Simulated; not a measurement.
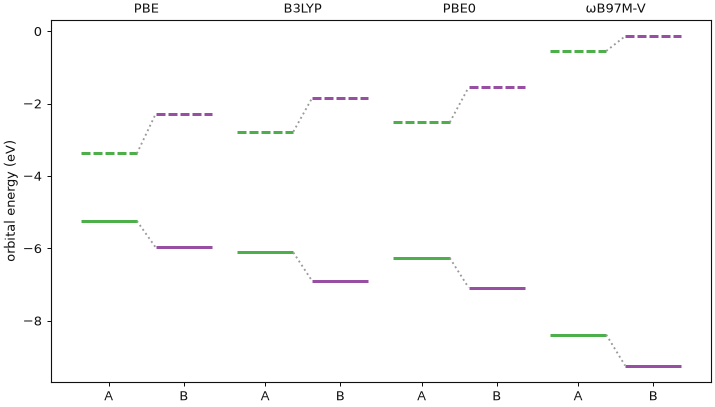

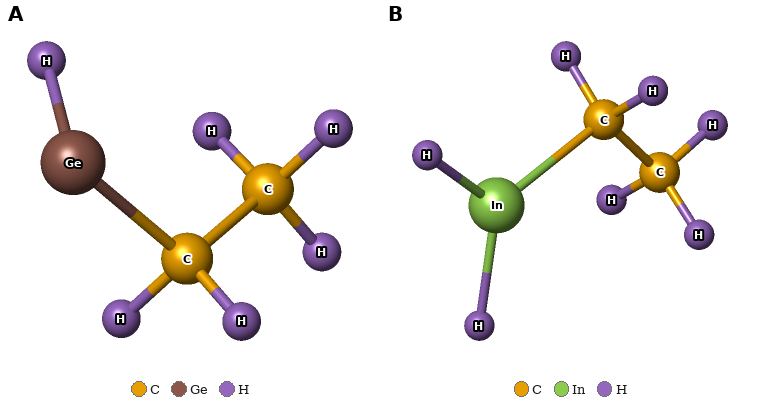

One change: A, C₂H₆Ge (SMILES C[CH2][GeH]), becomes B, C₂H₇In (SMILES C[CH2][InH2]). GeH on C is replaced by InH₂. HOMO (solid) and LUMO (dashed) computed in def2-TZVPP at PBE0-D4/def2-TZVP geometries, both minima by their frequencies, gas phase.

Question: What does the change do to HOMO and LUMO?

Answer: PBE: the HOMO falls by 0.73 eV, the LUMO rises by 1.09 eV, and the separation goes from 1.86 to 3.69 eV. B3LYP: the HOMO falls by 0.79 eV, the LUMO rises by 0.93 eV, and the separation goes from 3.34 to 5.06 eV. PBE0: the HOMO falls by 0.82 eV, the LUMO rises by 0.96 eV, and the separation goes from 3.75 to 5.53 eV. ωB97M-V: the HOMO falls by 0.85 eV, the LUMO rises by 0.41 eV, and the separation goes from 7.84 to 9.10 eV.

Question: Do the functionals agree on the effect?

Answer: They agree on the direction for both levels; the HOMO shift lies between −0.85 and −0.73 eV and the LUMO shift between 0.41 and 1.09 eV, while the separations themselves differ by up to 6.0 eV between functionals.

Caveats: core potentials past krypton; spin-orbit coupling is left out, and with In it can shift these values.
